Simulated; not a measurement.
# GaH7OSi: the cost of one run

Method: RKS B3LYP-D4/def2-SVP.

## Step 1: The starting structure

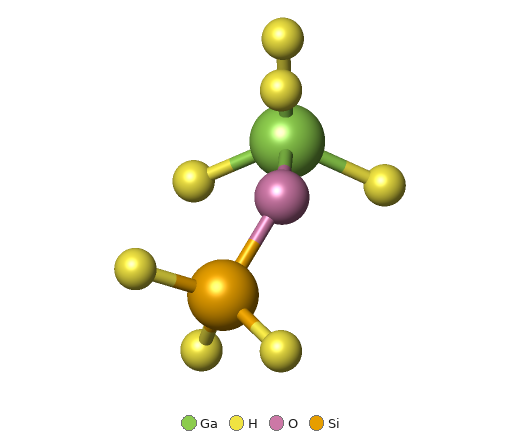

Start, viewed from a free direction; gallium green, hydrogen yellow, oxygen pink, silicon amber.

As a file:

```xyz
10

Ga    0.0000    0.0000    0.0000
H     0.0000    0.0000    1.9200
H     1.3596    0.0000   -0.7850
H    -1.3596    0.0000   -0.7850
O     0.0874   -1.9815    0.6590
Si   -0.6827   -3.2781   -0.0814
H     0.2221   -4.4232   -0.1229
H    -1.8795   -3.6315    0.6764
H    -1.0608   -2.9079   -1.4422
H     0.0441   -1.0002    1.8157
```

## Step 2: Pulling towards end A

Springs on the bonds that form and break draw the guess towards this end; the thresholds are loose.

The input, input.yaml:

```yaml
crystal:
  periodic: [false, false, false]
  atoms:
    - { symbol: Ga, position_ang: [0.0, 0.0, 0.0] }
    - { symbol: H, position_ang: [0.0, 0.0, 1.92] }
    - { symbol: H, position_ang: [1.3596, 0.0, -0.785] }
    - { symbol: H, position_ang: [-1.3596, 0.0, -0.785] }
    - { symbol: O, position_ang: [0.0874, -1.9815, 0.659] }
    - { symbol: Si, position_ang: [-0.6827, -3.2781, -0.0814] }
    - { symbol: H, position_ang: [0.2221, -4.4232, -0.1229] }
    - { symbol: H, position_ang: [-1.8795, -3.6315, 0.6764] }
    - { symbol: H, position_ang: [-1.0608, -2.9079, -1.4422] }
    - { symbol: H, position_ang: [0.0441, -1.0002, 1.8157] }
basis:
  gaussian: { orbitals: def2-SVP }
hamiltonian:
  xc: b3lyp
  dispersion: d4
relax:
  f_tol: 0.15
  max_steps: 25
  restrain:
    - { distance: [0, 4], at: 2.99, k: 30.0 }
    - { distance: [9, 1], at: 1.86, k: 30.0 }
    - { distance: [0, 1], at: 1.57, k: 30.0 }
    - { distance: [9, 4], at: 1.01, k: 30.0 }
```

The run is started by

```bash
$ dft run input.yaml --threads 2 --pin off --max-ram 3072MiB --backend cpu --events-out ev --progress --plain --runs-dir out
```

What time and memory should one allow on 2 threads of Arm Neoverse V2, shared host?

About 26 s, with a peak of 0.21 GiB.
